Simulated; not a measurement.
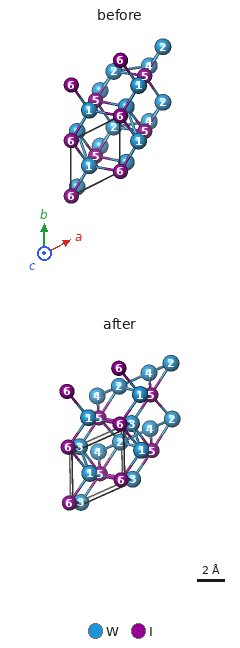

The structure of a crystal of W₂I (built on the fluorite_225 type) (coarse preliminary run) before (top) and after (bottom) a relaxation, at one scale.

The picture is a ball-and-stick view of the cell of the calculation, reduced to other axes, repeated 2 × 2 × 1 with one cell outlined, seen along the c axis. Lengths and directions refer to the drawn axes.

All numbers below come from DFT PBE, scalar-relativistic, plane waves, PAW.

Input file:
```yaml
crystal:
  lattice:
    - [0.0091501053, -3.0698302749, -3.1108152812]
    - [-3.1438106976, 0.021458336, -3.1231235118]
    - [3.08117009, 3.0441143593, -6.2050647521]
  atoms:
    - { symbol: W, position: [0.639972724, 0.6160262571, 0.1233872452] }
    - { symbol: W, position: [0.1119266844, 0.1393666011, 0.6244298612] }
    - { symbol: W, position: [0.8692605335, 0.8877614909, 0.3735274219] }
    - { symbol: W, position: [0.3702257187, 0.3597436398, 0.8676152891] }
    - { symbol: I, position: [0.5055817943, 0.4974717795, 0.5020687776] }
    - { symbol: I, position: [1.0030325451, 0.9996302317, 1.008971405] }
basis:
  ecutwfc: 420
kpoints:
  mp_grid: { grid: [6, 6, 6] }
hamiltonian:
  xc: pbe
scf:
  occupations: { method: gaussian, width: 0.1 }
output:
  forces: true
  stress: true
  eigenvalues: true
relax:
  adjacent_minimum: "off"
  f_tol: 0.015
  max_steps: 120
  cell: { stress_tol: 0.15 }
```

Command:
```bash
dft run input.yaml --threads 1 --pin off --max-ram 2560MiB --backend cpu --events-out ev --progress --plain --runs-dir out
```

Q: Describe what moved and what it gained.

A: The run was cut off at its time limit before the relaxation converged, so the last structure is only a point on the way. The largest moves relative to the cell, 0.53 Å, are those of I5 and I6. I5 goes roughly along [1 −3 0]. By element the largest moves are I 0.53 Å, W 0.46 Å. The volume changes by +3.8 %, with a 4.370 → 4.492 Å (+2.8 %), b 4.416 → 4.387 Å (−0.6 %), c 7.509 → 7.281 Å (−3.0 %), α 73.8° → 78.0°, γ 60.6° → 64.7°. Near-neighbour distances that change, for instance: W2–W4 3.206 → 4.103 Å, W1–W3 3.116 → 3.694 Å, W1–W3 (another image) 3.135 → 3.668 Å, W2–W4 (another image) 3.002 → 2.685 Å. Bond angles that change, for instance: I5–W3–I6 109.5° → 94.7°, W3–W1–W4 90.3° → 103.0°, I5–W3–I6 109.3° → 96.8°. The space group stays P1 (No. 1). Over 3 geometry steps the energy falls by 1.666 eV per cell of the calculation. Largest force component: 1.4 eV/Å at the start, 1 eV/Å at the end. Pressure: 4.72 GPa at the start and −1.17 GPa at the end.

Timing: the PBE cell relaxation behind this (6 atoms in its input) was stopped at its time limit after 7.7 min of wall time on one thread of Intel Xeon Platinum 8259CL (Skylake/Cascade Lake), with a peak memory of 0.79 GiB. The host was shared, and the program was a development build.
